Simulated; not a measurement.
Single-point calculation of YbSe2

YbSe2 (Fm-3m, 3 atoms in the cell), computed with DFT, PBE, plane waves, PAW, spin-polarised.

The structure was built on a prototype by a generator; it need not be a known phase. Figures and captions count atoms from 1; the log counts them from 0 in places.

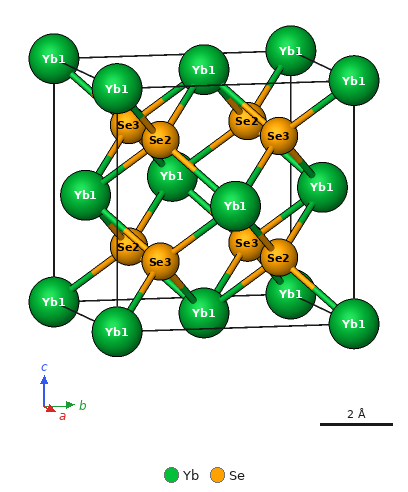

*The input geometry (ball-and-stick view of the cell 4 times as large as that of the calculation, set on its symmetry axes, seen slightly off an axis; atoms are numbered from 1 in the order of the input). An atom can appear more than once, as a periodic image.*

Near neighbours in the periodic cell (some may lie outside the picture): Yb has 8 Se at 2.95 Å; Se has 4 Yb at 2.95 Å.

### Input file
```yaml
crystal:
  lattice:
    - [0.0, 3.4085997213, 3.4085997213]
    - [3.4085997213, 0.0, 3.4085997213]
    - [3.4085997213, 3.4085997213, 0.0]
  atoms:
    - { symbol: Yb, position: [0.0, 0.0, 0.0], spin: 1.0 }
    - { symbol: Se, position: [0.25, 0.25, 0.25] }
    - { symbol: Se, position: [0.75, 0.75, 0.75] }
basis:
  ecutwfc: 420
  ecutrho_ratio: 4
kpoints:
  mp_grid: { grid: [10, 10, 10], shift: [0.5, 0.5, 0.5] }
hamiltonian:
  xc: pbe
scf:
  occupations: { method: gaussian, width: 0.05 }
output:
  forces: true
  stress: true
  write_density: true
  write_potential: true
  elf: true
  volumetric_format: npy
magnetization:
  spin_polarized: true
```

Machine: 2 threads of Arm Neoverse V1, 24 GiB of memory available, shared host.

Launch command:
```bash
dft run input.yaml --threads 2 --pin off --max-ram 2662MiB --backend cpu --events-out ev --progress --plain --runs-dir out
```

### Log
```
Warning: crystal.symmetry: narrowed to the stabiliser of the k-point mesh — unitary ops 48 → 12; excluded 36 operations that carry a point of the 10×10×10 mesh (shift [0.5, 0.5, 0.5]) off the mesh (the run samples exactly the mesh kpoints.mp_grid names, as under crystal.symmetry.detect: false, and its converged state has the mesh's symmetry, not the crystal's; ε∞, the Born charges and the force constants of a linear response (`dielectric:` by the response, `phonons.method: dfpt`) are averaged over those of the crystal's operations that the state keeps within a tolerance, where `mesh_tensors`, `unaveraged_element` or `gamma_mean_max_change_ev_ang2` stands beside them; a row that `dielectric.field_direction` solves alone is averaged likewise, with nothing beside; a Γ-centred mesh of equal divisions is mapped onto itself by every operation and keeps the whole group, as does a half-shifted one under kpoints.further_shifts: images)
Warning: where an SCF of this run starts from atoms to list the orders of its open shells, Yb (site 0, from 0) starts with 0.44 μB on its 4f shell and 0.44 μB on its 5d shell, in the place of the 1.00 μB that the deck gives it: its open shells can hold no more by Hund's first rule. To start from spheres of the given moment, type scf.initial_density.shell_occupations: []
Engine: dft, aarch64-unknown-linux-gnu
Pseudopotentials: kind: paw
Pseudopotential: Yb, paw, valence charge 24, recommended cutoff 420 eV (normal), Yb.paw
Pseudopotential: Se, paw, valence charge 16, recommended cutoff 420 eV (normal), Se.paw
Functional definition: PBE
  parameter kappa = 0.804
  parameter beta = 0.06672455060314922
  exchange = pbe_x(kappa = kappa, mu = beta*pi^2/3)
  correlation = pbe_c(beta = beta)
Crystal: 3 atoms, lattice volume = 79.206 Å³
Basis set: ecut = 420 eV, 1471 PW (Γ), exchange–correlation on 72×72×72 points (8 copies of the dense FFT grid, shifted against one another)
Bands: 35, of which v1, the nominal top of the filled ones, is band 28 counted from 1 (27 counted from 0)
Symmetry: 12 space group operations
k-points: 110 of 1000
Non-local potential: Yb, projectors of the file, l = 0: 3, l = 1: 2, l = 2: 2, l = 3: 3
Non-local potential: Se, projectors of the file, l = 0: 2, l = 1: 2, l = 2: 3, l = 3: 1
PAW form: soft (Blöchl's): semilocal exchange-correlation on the pseudo side does not see the compensation charge
PAW one-centre angular grid: Yb, 590 points (default); XC on 64 Gauss nodes
PAW one-centre angular grid: Se, 590 points (default); XC on 64 Gauss nodes
Initial density: superposition of atomic densities (chi_scale 0.1, normalization cell)
Starting moments: Σ|m| = 1 μB on 1 of 3 sites
Initial wavefunctions: pseudopotential atomic-orbital guess
Functional: x = pbe(κ = 0.804, μ = 0.2195149727645171), c = pbe(β = 0.06672455060314922)
iter 1 solved again at ethr=1.32e-3 eV; its pass at ethr=3.10e-3 eV (dr2=7.41e-1 eV) is discarded
SCF iter   1: F=—  HF=-24736.492065 eV  |F-HF|=—  |Δ(HF+E_count)|=         —  Δρ=3.00e-2 (↑3.00e-2 ↓1.31e-2)  dr2=7.47e-1  dr2_m=2.50e-1  M=0.248 μB ∫|m|=0.251 μB  β_m=0.30  ethr=1.32e-3  ⟨swp⟩=1.1  Hψ=38804  notcnv=0
Mixer restart at iter 1: flushing history
preconditioner: auto → Kerker (q_TF=auto, 2.575 Å⁻¹)  [metal: Δε(μ)=0.003 eV  Ē_g=11.290 eV  σ=0.050 eV  W_gap=0.03  n_scr=14 (ndim 8)  ℏωp=24.3 eV  f_vac=0.064  D(μ)=5.24/eV (n_scr^D=58)]
spin=Collinear: Kerker preconditioning applied to the charge; magnetization (m = ρ↑ − ρ↓) channel mixes plain (no charge-response kernel on spin).
SCF iter   2: F=—  HF=-24736.467301 eV  |F-HF|=—  |Δ(HF+E_count)|=   2.48e-2  Δρ=1.95e-2 (↑1.95e-2 ↓1.34e-2)  dr2=3.40e-1  dr2_m=1.50e-1  M=0.211 μB ∫|m|=0.213 μB  β_m=0.55  ethr=1.32e-3  ⟨swp⟩=2.7  Hψ=11409  notcnv=0
SCF iter   3: F=—  HF=-24736.510285 eV  |F-HF|=—  |Δ(HF+E_count)|=   4.30e-2  Δρ=1.49e-2 (↑1.49e-2 ↓5.54e-3)  dr2=3.32e-1  dr2_m=2.31e-2  M=0.129 μB ∫|m|=0.131 μB  β_m=0.49  ethr=6.07e-4  ⟨swp⟩=3.8  Hψ=15853  notcnv=0  defer=432
SCF iter   4: F=—  HF=-24736.404305 eV  |F-HF|=—  |Δ(HF+E_count)|=   1.06e-1  Δρ=2.16e-3 (↑2.03e-3 ↓2.16e-3)  dr2=1.81e-2  dr2_m=1.71e-4  M=0.063 μB ∫|m|=0.067 μB  β_m=0.74  ethr=5.92e-4  ⟨swp⟩=3.1  Hψ=14647  notcnv=0  defer=372
SCF iter   5: F=—  HF=-24736.413148 eV  |F-HF|=—  |Δ(HF+E_count)|=   8.84e-3  Δρ=1.97e-3 (↑1.14e-3 ↓1.97e-3)  dr2=9.74e-3  dr2_m=2.20e-4  M=0.037 μB ∫|m|=0.039 μB  β_m=0.87  ethr=3.24e-5  ⟨swp⟩=2.0  Hψ=16395  notcnv=0  defer=388
SCF iter   6: F=—  HF=-24736.419927 eV  |F-HF|=—  |Δ(HF+E_count)|=   6.78e-3  Δρ=1.21e-3 (↑1.01e-3 ↓1.21e-3)  dr2=6.52e-3  dr2_m=1.29e-5  M=0.014 μB ∫|m|=0.015 μB  β_m=0.94  ethr=1.74e-5  ⟨swp⟩=3.0  Hψ=14336  notcnv=0  defer=388
SCF iter   7: F=—  HF=-24736.420582 eV  |F-HF|=—  |Δ(HF+E_count)|=   6.56e-4  Δρ=2.88e-4 (↑2.66e-4 ↓2.88e-4)  dr2=6.45e-4  dr2_m=1.29e-6  M=0.009 μB ∫|m|=0.010 μB  β_m=0.97  ethr=1.16e-5  ⟨swp⟩=2.0  Hψ=14994  notcnv=0  defer=388
SCF iter   8: F=—  HF=-24736.420901 eV  |F-HF|=—  |Δ(HF+E_count)|=   3.18e-4  Δρ=2.21e-4 (↑1.91e-4 ↓2.21e-4)  dr2=2.33e-4  dr2_m=4.24e-7  M=0.005 μB ∫|m|=0.006 μB  β_m=0.98  ethr=1.15e-6  ⟨swp⟩=2.1  Hψ=15583  notcnv=0  defer=385
SCF iter   9: F=—  HF=-24736.421141 eV  |F-HF|=—  |Δ(HF+E_count)|=   2.40e-4  Δρ=1.67e-4 (↑5.27e-5 ↓1.67e-4)  dr2=3.71e-5  dr2_m=3.26e-6  M=0.001 μB ∫|m|=0.003 μB  β_m=0.99  ethr=4.16e-7  ⟨swp⟩=2.0  Hψ=13648  notcnv=0  defer=385
SCF iter  10: F=—  HF=-24736.421197 eV  |F-HF|=—  |Δ(HF+E_count)|=   5.64e-5  Δρ=4.83e-5 (↑1.79e-5 ↓4.83e-5)  dr2=3.50e-6  dr2_m=2.20e-7  M=0.000 μB ∫|m|=0.001 μB  β_m=1.00  ethr=6.63e-8  ⟨swp⟩=2.0  Hψ=13919  notcnv=0  defer=385
SCF iter  11: F=—  HF=-24736.421203 eV  |F-HF|=—  |Δ(HF+E_count)|=   6.35e-6  Δρ=1.95e-5 (↑8.76e-6 ↓1.95e-5)  dr2=2.62e-7  dr2_m=1.11e-7  M=0.000 μB ∫|m|=0.001 μB  β_m=1.00  ethr=6.25e-9  ⟨swp⟩=2.0  Hψ=13927  notcnv=0  defer=385
SCF iter  12: F=—  HF=-24736.421204 eV  |F-HF|=—  |Δ(HF+E_count)|=   4.29e-7  Δρ=6.33e-6 (↑4.01e-6 ↓6.33e-6)  dr2=7.48e-8  dr2_m=2.37e-9  M=0.000 μB ∫|m|=0.000 μB  β_m=1.00  ethr=4.68e-10  ⟨swp⟩=2.6  Hψ=15438  notcnv=0  defer=385
SCF iter  13: F=—  HF=-24736.421204 eV  |F-HF|=—  |Δ(HF+E_count)|=   1.27e-7  Δρ=1.71e-6 (↑1.71e-6 ↓9.55e-7)  dr2=3.79e-9  dr2_m=4.85e-10  M=0.000 μB ∫|m|=0.000 μB  β_m=1.00  ethr=1.34e-10  ⟨swp⟩=2.1  Hψ=13927  notcnv=0  defer=385
SCF iter  14: F=—  HF=-24736.421204 eV  |F-HF|=—  |Δ(HF+E_count)|=   1.40e-8  Δρ=1.08e-6 (↑1.08e-6 ↓5.19e-7)  dr2=1.19e-9  dr2_m=2.30e-10  M=0.000 μB ∫|m|=0.000 μB  β_m=1.00  ethr=6.77e-12  ⟨swp⟩=2.4  Hψ=14187  notcnv=0  defer=385
SCF iter  15: F=—  HF=-24736.421204 eV  |F-HF|=—  |Δ(HF+E_count)|=   6.45e-9  Δρ=5.92e-6 (↑5.64e-6 ↓5.92e-6)  dr2=1.06e-7  dr2_m=5.68e-11  M=0.000 μB ∫|m|=0.000 μB  β_m=0.96  ethr=2.13e-12  ⟨swp⟩=3.0  Hψ=15661  notcnv=0  defer=385
SCF iter  16: F=-24736.421204 eV  HF=-24736.421204 eV  |F-HF|=1.43e-8  |Δ(HF+E_count)|=   4.45e-9  Δρ=1.88e-6 (↑1.79e-6 ↓1.88e-6)  dr2=1.08e-8  dr2_m=2.24e-11  M=0.000 μB ∫|m|=0.000 μB  ethr=2.13e-12  ⟨swp⟩=11.6  Hψ=54532  notcnv=0
SCF 1 converged in 16 iterations: F = -24736.421204 eV  dr2 = 1.08e-8
  greatest PAW one-centre occupation: 1.000 electrons in one spin orbital (limit 2), on the Se atom at site 2 (counted from 0), in its partial waves of l = 2
```

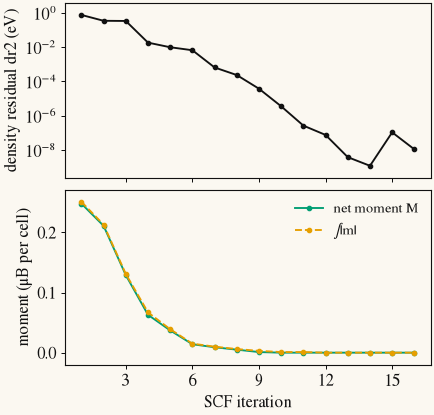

*Convergence of the self-consistent field: density residual dr2 and magnetic moment against the SCF iteration.*

The residual comes down, with one marked jump up, by a factor of about 90, at step 15. The net moment goes from 0.2 to 0.0 μB per cell, and ∫|m| falls to zero.

```
WARN: the starting moments were not kept: the SCF closed with an absolute magnetisation of 4.5e-5 μB, where they sum to 1 μB in size (1 site). That is at most 0.1 of that sum. Measured as dr2_m measures the in/out step, that magnetisation stands 1.8e-10 eV from none, at or under the dr2_threshold of 1.0e-7 eV: it is no larger than a step whose dr2_m would equal this threshold. The system may hold no moment; this SCF shows only that its start led to no more than that. To try another start: raise the starting moments (crystal.atoms[].spin, magnetization.per_species, magnetization.initial_magnetization, or on a non-collinear deck that types none of these the spinor_matrix: blocks that start its atoms; where the total moment is fixed, keep their sum and leave initial_magnetization as it is; typed ones take the place of any that the run laid by itself, positive ones on a crystal's lanthanoids without a Hubbard term where scf.initial_density.shell_occupations: [] is typed) or, if the notice of its spin-set hold's release reads "site moments contracting" or "site moments show no strong build", lengthen the hold (scf.mixing.spin_hold: { on: { confirm: 4 } }). Each may lead to a state that holds a moment. A second SCF, from the converged charge density, with the starting moments and any scf.initial_density.shell_occupations laid on it anew, would have followed, and was not run: the deck does not ask for one (magnetization.retry_lost_moments is false, the default). To let it run, set magnetization.retry_lost_moments: true and run the deck again, where that key's refused combinations let it; where memory then withholds it, that run's warning says so.
SCF converged after 16 iterations
Magnetization: 0.0000 μB (28.0000 up, 28.0000 down)
Absolute magnetization: 0.0000 μB (∫|ρ↑−ρ↓|, with the PAW one-centre terms)
Spin contamination: 0.0000 ħ² per cell (⟨S²⟩ above its minimum at these occupations)
Per-site moments (μB) at R_I (Å): [(4.1985143292891625e-7, 1.2176727543660724), (1.5999432216848423e-5, 1.2176727543660724), (1.5999432216746846e-5, 1.2176727543660724)]
Free energy (F): -24736.421204 eV
Harris-Foulkes:  -24736.421204 eV  (|F-HF|=1.43e-8)
Internal energy: -24736.414794 eV  (E = F + TS)
E sigma→0 (E₀):  -24736.417999 eV
Entropy (-TS):   -0.006410 eV (-2.137 meV/atom)
Fermi energy:    9.190948 eV
--- Per-component energies (eV) ---
  E_band       = -742.738684
  E_kinetic    = 597.178974
  E_local      = -11102.021095  (includes V_loc(G=0)·N_el)
  E_nonlocal   = -658.005863
  E_hartree    = 5126.627351
  E_xc         = -375.148866
  E_vxc        = -404.180412  (∫ρ·V_xc dr)
  E_paw        = -11166.571479  (= ΣΔE_a)
  E_vpaw       = 571.027087  (= ΣTr[D̂ρ^β])
  E_aug_tail   = -0.001183  (compensation charges beyond the density's cutoff)
  E_ewald      = -7158.472634
  E_smearing   = -0.006410  (= −TS)
  E_closure    = 0.000000  (closes the sum)
  Σ components = -24736.421204   (vs F -24736.421204, Δ=0.00e0)
--- Forces (eV/Å), atoms counted from 1 ---
  atom   1  Yb    -0.00000000     0.00000000    -0.00000000
  atom   2  Se    -0.00043466    -0.00043466    -0.00043466
  atom   3  Se     0.00043466     0.00043466     0.00043466
  max |Σ_I F_I| component: 4.66e-18 eV/Å
--- Stress (GPa, compression-positive) ---
       -0.041842      -0.021677      -0.021677
       -0.021677      -0.041842      -0.021677
       -0.021677      -0.021677      -0.041842
  P = ⅓ Tr σ = -0.0418 GPa (-0.418 kbar)
--- Band table (eV; the first three rows and the last of 220) ---
  k-point 0 ↑: bands = ["-42.0201", "-37.7076", "-37.7076", "-37.7071", "-37.7065", "-37.7065", "-37.7059", "-37.7052", "-37.7052", "-37.7013", "-37.7013", "-14.2456", "-14.2443", "-14.2443", "-3.9110", "-1.7302", "6.0206", "6.0206", "6.0395", "8.5095", "8.5173", "8.5173", "8.7435", "8.7435", "8.7450", "8.7591", "9.5401", "9.5678", "9.5678", "12.6258", "12.6258", "13.5026", "15.0804", "15.2408", "15.2408"]
  k-point 1 ↑: bands = ["-42.0200", "-37.7076", "-37.7076", "-37.7071", "-37.7065", "-37.7065", "-37.7060", "-37.7051", "-37.7050", "-37.7015", "-37.7013", "-14.2509", "-14.2458", "-14.2448", "-3.8289", "-1.8184", "6.0249", "6.1209", "6.2276", "8.3622", "8.4378", "8.5347", "8.7430", "8.7436", "8.7465", "8.7667", "9.1870", "9.2915", "9.5552", "12.7543", "12.9577", "14.0422", "14.6175", "15.1285", "15.4410"]
  k-point 2 ↑: bands = ["-42.0200", "-37.7075", "-37.7074", "-37.7070", "-37.7066", "-37.7065", "-37.7061", "-37.7048", "-37.7046", "-37.7018", "-37.7016", "-14.2629", "-14.2477", "-14.2461", "-3.6385", "-2.0107", "6.1264", "6.3147", "6.5682", "7.9289", "8.2197", "8.4762", "8.7432", "8.7436", "8.7490", "8.7821", "8.9192", "9.0256", "9.2720", "13.0755", "13.3152", "14.0493", "15.0163", "15.3411", "15.8229"]
  k-point 109 ↓: bands = ["-42.0198", "-37.7071", "-37.7071", "-37.7070", "-37.7069", "-37.7065", "-37.7064", "-37.7037", "-37.7035", "-37.7029", "-37.7027", "-14.2888", "-14.2532", "-14.2503", "-2.9193", "-2.6640", "6.2520", "6.5685", "6.8046", "7.6200", "7.6281", "8.0925", "8.7425", "8.7469", "8.7473", "8.7497", "8.8849", "8.8921", "8.9537", "13.2756", "13.4064", "14.6462", "15.9914", "16.5049", "16.5894"]
```

### File rho_z.tsv
```
# z_ang	rho[e/angstrom^3]	rho_spin[e/angstrom^3]
# format = dft-planar-average/11
# lattice	0.000000000	3.408599721	3.408599721
# lattice	3.408599721	0.000000000	3.408599721
# lattice	3.408599721	3.408599721	0.000000000
# sites	3
# site	70	0.000000000	0.000000000	0.000000000
# site	34	1.704299861	1.704299861	1.704299861
# site	34	5.112899582	5.112899582	5.112899582
0.000000	1.451680e0	4.772665e-7
0.133902	1.381321e0	5.070765e-7
0.267805	1.198422e0	5.885796e-7
0.401707	9.725410e-1	6.982186e-7
0.535610	7.821770e-1	8.020527e-7
0.669512	6.874515e-1	8.690790e-7
0.803415	7.146850e-1	8.841023e-7
0.937317	8.410341e-1	8.524490e-7
1.071220	9.840481e-1	7.974520e-7
1.205122	1.034896e0	7.493212e-7
1.339024	9.379814e-1	7.263260e-7
1.472927	7.356086e-1	7.235971e-7
1.606829	5.201339e-1	7.217685e-7
1.740732	3.556370e-1	7.050206e-7
1.874634	2.535750e-1	6.700398e-7
2.008537	1.976847e-1	6.233285e-7
2.142439	1.695509e-1	5.764785e-7
2.276342	1.569813e-1	5.422639e-7
2.410244	1.534834e-1	5.298431e-7
2.544146	1.569813e-1	5.422639e-7
2.678049	1.695509e-1	5.764785e-7
2.811951	1.976847e-1	6.233285e-7
2.945854	2.535750e-1	6.700398e-7
3.079756	3.556370e-1	7.050206e-7
3.213659	5.201339e-1	7.217685e-7
3.347561	7.356086e-1	7.235971e-7
3.481464	9.379814e-1	7.263260e-7
3.615366	1.034896e0	7.493212e-7
3.749268	9.840481e-1	7.974520e-7
3.883171	8.410341e-1	8.524490e-7
4.017073	7.146850e-1	8.841023e-7
4.150976	6.874515e-1	8.690790e-7
4.284878	7.821770e-1	8.020527e-7
4.418781	9.725410e-1	6.982186e-7
4.552683	1.198422e0	5.885796e-7
4.686586	1.381321e0	5.070765e-7
```

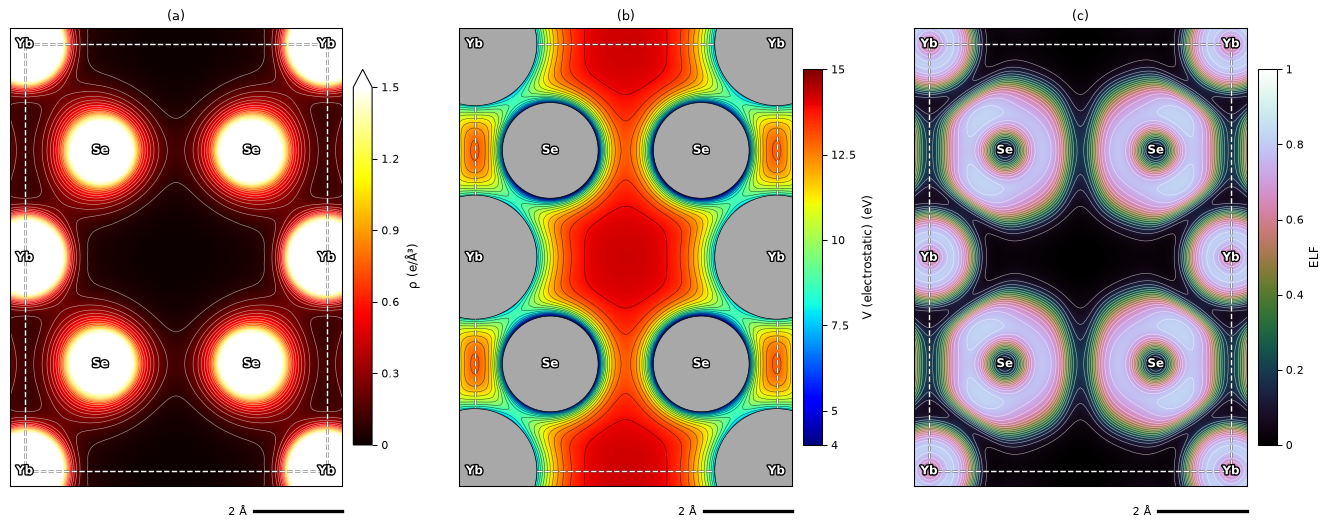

*(a) valence pseudo-density; (b) electrostatic potential energy of an electron; (c) electron localisation function on the (101) plane of the conventional cell. Grey discs, where drawn, cover atomic cores.*

The section cuts through Yb and Se sites. Yb–Se (2.95 Å): the density is about 0.22 e/Å³ at the midpoint; the ELF is about 0.30 at the midpoint (a polar contact without a shared pair, in a metal). Away from the nuclei the density in this plane falls to 0.006 e/Å³ at its lowest. The strong features right at Yb lie inside the PAW spheres (semicore, d or f shells) and say nothing about bonding. Outside the cores the potential energy rises away from the atoms and is highest about 2.8 Å from the nearest atoms; outside the discs it spans about 9 eV, and its zero is arbitrary. Core electrons are frozen (PAW), so the fields are smoothed inside the atomic spheres.

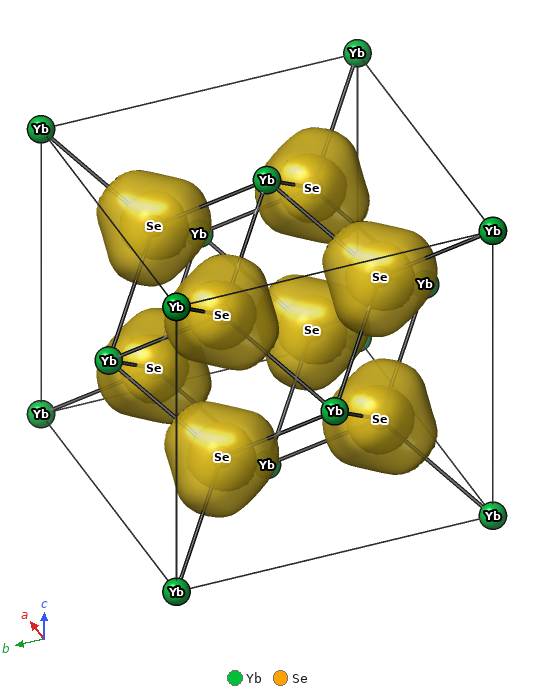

*Isosurface of the ELF at 0.75 (yellow), seen at an oblique angle. Only the valence region is drawn (cores and ρ < 0.01 e/Å³ removed). Sticks mark near contacts. The outline is the cell set on symmetry axes.*

Profiles from the grid: Yb–Se (2.95 Å): the ELF is about 0.30 at the midpoint; a polar contact without a shared pair, in a metal.

### Summary

- outcome: converged
- space group (tolerance 0.01 Å): Fm-3m (225)
- electrons treated: 56
- free energy: −24736.4212 eV
- Fermi energy: 9.191 eV
- net moment of the cell: 0.00 μB
- integrated absolute moment: 0.00 μB
- pressure: −0.04 GPa
- largest force (length of the vector): 0.001 eV/Å
- wall time: 41 s (CPU time 81 s)
- peak memory: 0.65 GiB

Settings chosen away from the usual ones: kpoints.mp_grid.shift = [0.5, 0.5, 0.5]. The program warns: some starting moments were not kept; the k-point mesh lowers the symmetry that the run can use.
